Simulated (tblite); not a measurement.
**C7H5NSi: geometry relaxation**

- system: C7H5NSi, SMILES C#CC1=C[SiH2]C(C#N)=C1
- method: GFN2-xTB geometry optimisation, gas phase (tblite 0.8.0)

It belongs to a series of runs on one base structure; here: constitutional isomer.

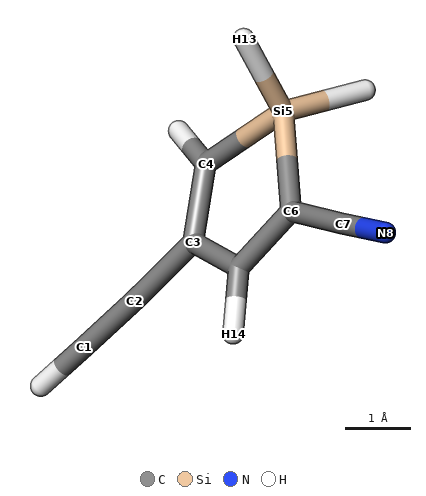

Fig. 1: The input geometry (stick view, seen at a tilt; atoms are numbered from 1 in the order of the input). Bond lengths as drawn: C–C 1.24 to 1.46 Å, C–H 1.03 to 1.12 Å, C–N 1.17 Å, C–Si 1.85 Å and H–Si 1.46 to 1.47 Å.

### Input file
```
{"job": {"kind": "relax", "xc": "GFN2-xTB", "basis": "xTB"}, "charge": 0, "multiplicity": 1}
C      3.498200     0.570700    -0.193900
C      2.287700     0.326000    -0.105700
C      0.871200    -0.006200     0.036700
C      0.508200    -1.099400     0.647900
Si    -1.340500    -1.160200     0.619000
C     -1.412700     0.436300    -0.314700
C     -2.589000     1.118700    -0.755300
N     -3.562100     1.658500    -1.108200
C     -0.156100     0.815900    -0.481200
H      4.505800     0.781000    -0.254100
H      1.097400    -1.859500     1.112000
H     -1.844200    -2.285400    -0.166900
H     -1.908500    -1.070400     1.970300
H      0.043900     1.773700    -1.028300
```

The first line tells a small driver script what to run in tblite; the rest is the geometry in Å.

Machine: 1 CPU thread, shared host.

Run as:
```bash
OMP_NUM_THREADS=1 python <driver script> task.json out
```

### Log
```
step      E/eV     max force
  0    -598.82049    4.563
  1    -598.78918    9.959
  2    -599.06157    4.181
  3    -599.18141    1.492
  4    -599.22825    0.335
  5    -599.23874    0.348
  6    -599.26042    1.143
  7    -599.26304    1.427
  8    -599.27520    0.155
  9    -599.27729    0.145
 10    -599.28075    0.207
 11    -599.28243    0.170
 12    -599.28416    0.112
 13    -599.28506    0.100
 14    -599.28594    0.092
 15    -599.28680    0.089
 16    -599.28743    0.061
 17    -599.28779    0.057
 18    -599.28808    0.056
 19    -599.28842    0.055
 20    -599.28883    0.066
 21    -599.28922    0.059
 22    -599.28951    0.043
 23    -599.28973    0.039
 24    -599.28996    0.049
 25    -599.29027    0.060
 26    -599.29062    0.064
 27    -599.29094    0.074
 28    -599.29122    0.066
 29    -599.29152    0.062
 30    -599.29191    0.067
 31    -599.29232    0.066
 32    -599.29261    0.039
 33    -599.29273    0.024
 34    -599.29278    0.022
 35    -599.29282    0.019
 36    -599.29284    0.016
 37    -599.29287    0.015
 38    -599.29290    0.016
 39    -599.29294    0.018
 40    -599.29300    0.021
 41    -599.29306    0.022
 42    -599.29310    0.021
 43    -599.29314    0.017
 44    -599.29318    0.021
 45    -599.29323    0.022
 46    -599.29326    0.015
 47    -599.29327    0.007
```

### Trajectory as extended XYZ (Å, eV, eV/Å), 8 of the 48 frames kept, from step=0 to step=47
```
14
Properties=species:S:1:pos:R:3:forces:R:3 step=0 energy=-598.82049
C     3.4982    0.5707   -0.1939   -4.4640  -0.8860   0.3360
C     2.2877    0.3260   -0.1057    2.2820   0.6990  -0.2510
C     0.8712   -0.0062    0.0367    3.8340   1.5250  -0.7960
C     0.5082   -1.0994    0.6479   -1.0900  -2.2270   1.2620
Si   -1.3405   -1.1602    0.6190   -1.2470  -1.3430   0.8180
C    -1.4127    0.4363   -0.3147   -2.3540   0.5220  -0.3500
C    -2.5890    1.1187   -0.7553   -0.5560   0.5190  -0.3390
N    -3.5621    1.6585   -1.1082    1.8990  -1.1090   0.7250
C    -0.1561    0.8159   -0.4812    0.2410   2.9320  -1.6890
H     4.5058    0.7810   -0.2541    0.6830   0.1350  -0.0670
H     1.0974   -1.8595    1.1120    0.5770   0.0900  -0.0380
H    -1.8442   -2.2854   -0.1669   -0.0450   0.0080   0.0000
H    -1.9085   -1.0704    1.9703   -0.0080   0.0200  -0.1320
H     0.0439    1.7737   -1.0283    0.2470  -0.8840   0.5210
14
Properties=species:S:1:pos:R:3:forces:R:3 step=7 energy=-599.26304
C     3.4492    0.5676   -0.1877   -0.5850  -0.0870   0.0280
C     2.2663    0.3491   -0.1144    0.5030   0.0290  -0.0100
C     0.9097    0.0067    0.0233   -0.3620  -0.1370   0.1110
C     0.4794   -1.1135    0.6580   -0.0270   0.0830  -0.0760
Si   -1.4075   -1.2129    0.6468    0.3010   0.0860  -0.0470
C    -1.4074    0.4421   -0.3105   -0.0220   0.0800  -0.0680
C    -2.5450    1.1207   -0.7543    1.1760  -0.6650   0.4610
N    -3.5125    1.6243   -1.0863   -1.0720   0.5820  -0.3890
C    -0.1430    0.8709   -0.5140   -0.0540  -0.1360   0.0750
H     4.4689    0.7752   -0.2585    0.2270   0.0800  -0.0390
H     1.1670   -1.8235    1.0928   -0.0040   0.1080  -0.0570
H    -1.8828   -2.3247   -0.1863   -0.0540   0.1290   0.1430
H    -1.9489   -1.0703    2.0039   -0.0570  -0.0520  -0.1850
H     0.1059    1.7879   -1.0349    0.0280  -0.1000   0.0520
14
Properties=species:S:1:pos:R:3:forces:R:3 step=13 energy=-599.28506
C     3.4394    0.5725   -0.1892    0.0150   0.0160  -0.0110
C     2.2638    0.3397   -0.1096    0.0500   0.0190   0.0010
C     0.9027    0.0050    0.0283   -0.0120  -0.0400   0.0080
C     0.4816   -1.1160    0.6564    0.0470   0.0030   0.0100
Si   -1.3905   -1.2099    0.6445   -0.0010   0.0090  -0.0070
C    -1.4046    0.4397   -0.3103   -0.0160   0.0200  -0.0070
C    -2.5395    1.1135   -0.7467    0.0160  -0.0190   0.0010
N    -3.5106    1.6261   -1.0877   -0.0630   0.0400  -0.0190
C    -0.1419    0.8654   -0.5103    0.0300   0.0050   0.0040
H     4.4634    0.7826   -0.2650    0.0370   0.0350  -0.0210
H     1.1850   -1.8063    1.0840    0.0430  -0.0790   0.0440
H    -1.9028   -2.3091   -0.1642   -0.0620  -0.0300  -0.0140
H    -1.9699   -1.0793    1.9759   -0.0680   0.0010   0.0230
H     0.1231    1.7755   -1.0285   -0.0140   0.0200  -0.0110
14
Properties=species:S:1:pos:R:3:forces:R:3 step=20 energy=-599.28883
C     3.4454    0.5836   -0.1960   -0.0090   0.0110  -0.0080
C     2.2714    0.3417   -0.1085    0.0110  -0.0260   0.0160
C     0.9091   -0.0023    0.0332    0.0370   0.0180  -0.0120
C     0.4880   -1.1239    0.6624    0.0230   0.0280  -0.0150
Si   -1.3885   -1.2142    0.6461   -0.0500   0.0370  -0.0220
C    -1.4005    0.4399   -0.3106   -0.0060  -0.0270   0.0080
C    -2.5367    1.1148   -0.7482    0.0050  -0.0160   0.0110
N    -3.5099    1.6272   -1.0860    0.0360  -0.0100   0.0090
C    -0.1353    0.8611   -0.5075    0.0010   0.0060   0.0040
H     4.4694    0.8028   -0.2779   -0.0480   0.0180  -0.0130
H     1.1936   -1.8158    1.0890   -0.0180  -0.0350   0.0210
H    -1.9322   -2.3066   -0.1572    0.0080   0.0070  -0.0010
H    -2.0027   -1.0816    1.9651    0.0040   0.0060  -0.0070
H     0.1282    1.7727   -1.0262    0.0080  -0.0170   0.0110
14
Properties=species:S:1:pos:R:3:forces:R:3 step=27 energy=-599.29094
C     3.4431    0.6015   -0.2080   -0.0060   0.0050  -0.0020
C     2.2772    0.3308   -0.1015    0.0010  -0.0010  -0.0060
C     0.9156   -0.0125    0.0391    0.0170  -0.0090   0.0210
C     0.4837   -1.1304    0.6674   -0.0080  -0.0200   0.0080
Si   -1.3949   -1.2123    0.6440   -0.0110  -0.0310   0.0170
C    -1.3888    0.4361   -0.3112   -0.0250  -0.0070   0.0100
C    -2.5255    1.1079   -0.7446   -0.0080   0.0650  -0.0350
N    -3.4955    1.6263   -1.0817   -0.0160  -0.0040   0.0000
C    -0.1236    0.8572   -0.5030   -0.0040  -0.0170  -0.0070
H     4.4613    0.8386   -0.3005   -0.0170   0.0110  -0.0080
H     1.1740   -1.8346    1.1002    0.0100   0.0060  -0.0010
H    -1.9453   -2.3025   -0.1586    0.0190   0.0100   0.0000
H    -2.0218   -1.0753    1.9572    0.0190   0.0060  -0.0120
H     0.1399    1.7687   -1.0211    0.0290  -0.0140   0.0140
14
Properties=species:S:1:pos:R:3:forces:R:3 step=34 energy=-599.29278
C     3.4326    0.6216   -0.2208    0.0050   0.0000  -0.0010
C     2.2776    0.3161   -0.0939   -0.0080   0.0160  -0.0060
C     0.9177   -0.0303    0.0510    0.0040  -0.0110   0.0010
C     0.4775   -1.1456    0.6772   -0.0100  -0.0070   0.0060
Si   -1.4017   -1.2127    0.6425   -0.0040  -0.0080   0.0050
C    -1.3839    0.4377   -0.3128    0.0000  -0.0050   0.0020
C    -2.5144    1.1195   -0.7502   -0.0100  -0.0040   0.0030
N    -3.4902    1.6306   -1.0819    0.0130   0.0140  -0.0100
C    -0.1134    0.8459   -0.4970    0.0030  -0.0010   0.0070
H     4.4435    0.8812   -0.3284    0.0010   0.0020  -0.0010
H     1.1622   -1.8534    1.1134    0.0000   0.0060  -0.0030
H    -1.9468   -2.3007   -0.1656    0.0030   0.0040   0.0020
H    -2.0296   -1.0655    1.9533    0.0040  -0.0040  -0.0030
H     0.1682    1.7552   -1.0090   -0.0020  -0.0020  -0.0030
14
Properties=species:S:1:pos:R:3:forces:R:3 step=40 energy=-599.29300
C     3.4311    0.6238   -0.2230   -0.0110   0.0020   0.0000
C     2.2758    0.3192   -0.0950    0.0020  -0.0150   0.0080
C     0.9174   -0.0331    0.0530   -0.0120   0.0060  -0.0050
C     0.4767   -1.1484    0.6793    0.0090   0.0070  -0.0030
Si   -1.4028   -1.2151    0.6440    0.0190   0.0080  -0.0040
C    -1.3853    0.4353   -0.3107    0.0070   0.0110  -0.0040
C    -2.5137    1.1202   -0.7501    0.0160  -0.0010  -0.0010
N    -3.4829    1.6398   -1.0877    0.0040   0.0070  -0.0040
C    -0.1142    0.8428   -0.4947   -0.0010  -0.0020   0.0020
H     4.4407    0.8876   -0.3327   -0.0020   0.0010  -0.0020
H     1.1620   -1.8556    1.1154   -0.0010   0.0000   0.0000
H    -1.9464   -2.3007   -0.1664   -0.0060  -0.0130  -0.0050
H    -2.0294   -1.0672    1.9542   -0.0060  -0.0060   0.0150
H     0.1703    1.7511   -1.0076   -0.0180  -0.0040   0.0010
14
Properties=species:S:1:pos:R:3:forces:R:3 step=47 energy=-599.29327
C     3.4267    0.6289   -0.2266    0.0020   0.0010   0.0000
C     2.2742    0.3169   -0.0932    0.0020  -0.0020  -0.0020
C     0.9164   -0.0358    0.0549   -0.0030   0.0030   0.0030
C     0.4768   -1.1509    0.6819   -0.0020   0.0000  -0.0020
Si   -1.4026   -1.2184    0.6466   -0.0050   0.0040  -0.0020
C    -1.3862    0.4325   -0.3076   -0.0020   0.0000   0.0000
C    -2.5085    1.1239   -0.7521    0.0000  -0.0010   0.0010
N    -3.4690    1.6546   -1.0970    0.0010   0.0000  -0.0010
C    -0.1152    0.8396   -0.4922   -0.0030   0.0000  -0.0040
H     4.4351    0.8957   -0.3392    0.0040   0.0010  -0.0010
H     1.1625   -1.8577    1.1178    0.0000  -0.0010   0.0010
H    -1.9464   -2.3034   -0.1661    0.0010  -0.0030   0.0030
H    -2.0295   -1.0741    1.9578    0.0000  -0.0050   0.0010
H     0.1649    1.7477   -1.0071    0.0050   0.0020   0.0010
```

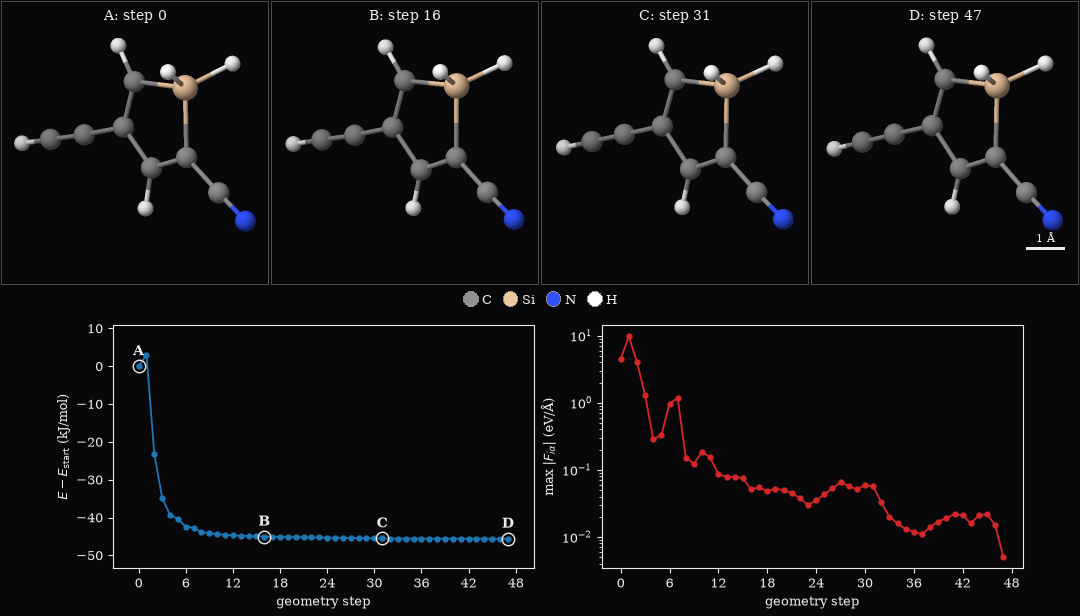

Fig. 2: Frames of the relaxation (ball-and-stick view, seen at a tilt) above the curves, on which the letters mark them (steps are counted from 0).

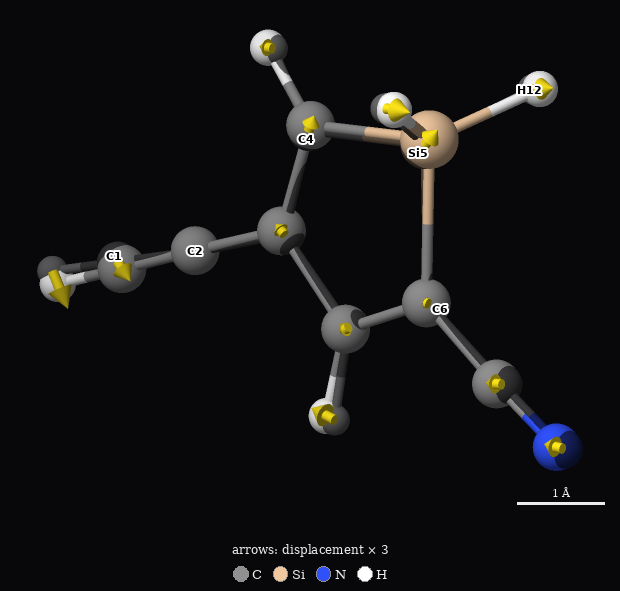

Fig. 3: Start (faint) and end (solid) with the displacements as yellow arrows, magnified 3 times (ball-and-stick view, seen at a tilt). The two geometries are laid on each other by the best rigid fit. After 47 geometry steps the energy has fallen by 45.6 kJ/mol. The largest force component goes from 4.5 to 0.005 eV/Å. The largest move after the best rigid fit is that of H10, 0.16 Å. By element the largest moves are H 0.16 Å, C 0.10 Å, N 0.09 Å, Si 0.09 Å. Distances before and after: Si5–C6 1.851 → 1.907 Å, C2–C3 1.462 → 1.411 Å, C3–C4 1.304 → 1.353 Å, C3–C9 1.414 → 1.459 Å. Among the angles that change: C3–C4–H11 130.3° → 121.4°, Si5–C4–H11 122.3° → 128.3°, C6–C9–H14 118.4° → 124.3°. (Atoms are counted from 1 in the order of the input.)

### Results in brief

```json
{"quantity": "outcome", "value": "converged"}
{"quantity": "total energy", "value": "−599.2933 eV"}
{"quantity": "wall time", "value": "0.52 s"}
{"quantity": "peak memory", "value": "0.18 GiB"}
```

Hardware: one thread of Arm Neoverse N1. The machine was shared with other jobs.
